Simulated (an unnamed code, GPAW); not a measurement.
# Nb chain with an H atom bridging one bond: current against bias, fitted and tested on a withheld row

System: Nb chain with an H atom bridging one bond, 14 Nb and 1 H in the cell. Cell as run: a = 9.000, b = 9.000, c = 33.100 Å, angles 90.0, 90.0, 90.0°, 15 atoms.

Method: GPAW LCAO, PAW setups; Landauer transmission from Green's functions with principal layers (ASE), zero bias; GPAW LCAO, PAW setups; Landauer transmission from Green's functions with principal layers (ASE), zero bias (GPAW 26.7.0). Settings shared by all rows: DZP basis, PBE, grid spacing 0.2 Å, smearing width 0.1 eV, energies (-3, 3, 0.075) eV, broadening 0.0001 eV, 1×1×3 SCF mesh, 10 k-points along the leads, period 11.75 Å, temperature 200 K. The geometry was built from estimated bond lengths and not relaxed, so the numbers describe this model structure. The run had no spin polarisation, so a magnetic state, which chains and small molecules with open shells often have, wasn't tested. The currents use the zero-bias T(E) throughout, which holds only while the bias is small against the distance to the nearest feature.

Current through one cell, from the zero-bias transmission. not self-consistent under bias; the bias window is split evenly.

Results; the value marked ? is withheld:

| bias (V) | current (μA) |
| --- | --- |
| 0.1 | 42.2 |
| 0.2 | 84.4 |
| 0.5 | 209.5 |
| 1 | ? |
| 1.5 | 561.9 |
| 2 | 731.9 |

**Question.** Fit the rows given and predict the current at bias = 1 V.

**Law.** With a transmission fixed at zero bias and a window split evenly, the current is odd in the bias: the first term is the conductance and the next ones follow the change of the transmission across the window. In symbols, I = c1 V + c3 V³ + c5 V⁵, with current in μA.

**Fit.** Least squares on 5 rows gives c1 = 426.251, c3 = -33.07 and c5 = 4.4986.

| bias (V) | computed | fit | computed − fit |
| --- | --- | --- | --- |
| 0.1 | 42.2 | 42.59 | -0.39 |
| 0.2 | 84.4 | 84.99 | -0.59 |
| 0.5 | 209.5 | 209.13 | 0.37 |
| 1.5 | 561.9 | 561.93 | -0.03 |
| 2 | 731.9 | 731.90 | 0.00 |

In this fit the linear term is a conductance of 5.5 G₀ (G₀ = 77.48 μS).

**Prediction.** At bias = 1 V the law predicts 397.68 μA. The computed value is 390.8 μA, 6.88 below the prediction (1.7 % of it). The row lies between fitted rows, so this is an interpolation. The miss is 19 times the rms residual of the fit, 0.36.

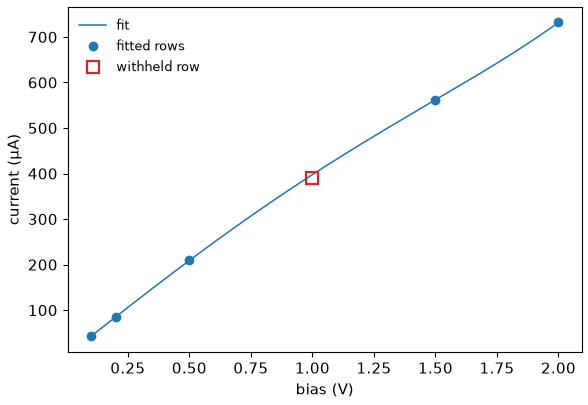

The rows, the fitted law and the withheld row.

Measured cost: 2.9 min on 2 threads of Arm Neoverse V2, shared host (GPAW, transmission, PBE, LCAO, Nb14H, 15 atoms, k-mesh 1×1×3, basis dzp, transverse mesh 1×1).

[Hosts, paths, dates, database ids (printed as entryN), source tags and the programs' standing remarks are cut or masked in the printed files.]
